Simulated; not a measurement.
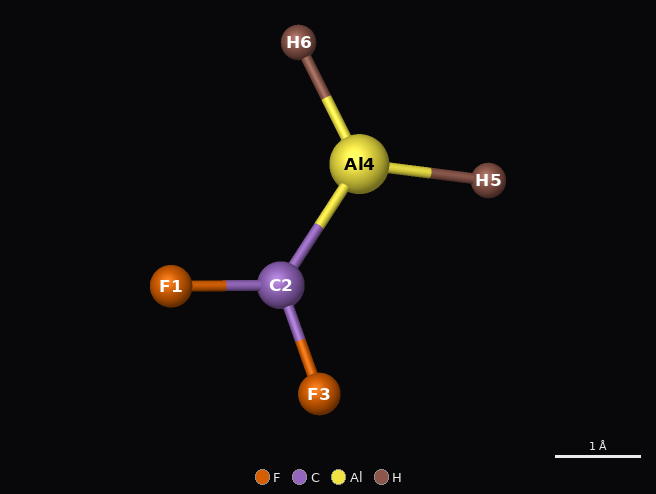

The atoms are numbered. State: charge −1, singlet. The geometry was computed by an optimisation with PBE0-D4/def2-TZVPD. No frequency run is at hand to confirm it as a minimum.

What are the angles F1–C2–F3, F1–C2–Al4, C2–Al4–H5, H5–Al4–H6?

```
    angle  degrees
 F1–C2–F3    104.7
F1–C2–Al4    127.7
C2–Al4–H5    120.0
H5–Al4–H6    120.0
```

The PBE0-D4/def2-TZVPD run behind this (6 atoms in its input) took 36 s of wall time on 2 threads of Arm Neoverse N1. The host was shared with other jobs. The program was a development build.
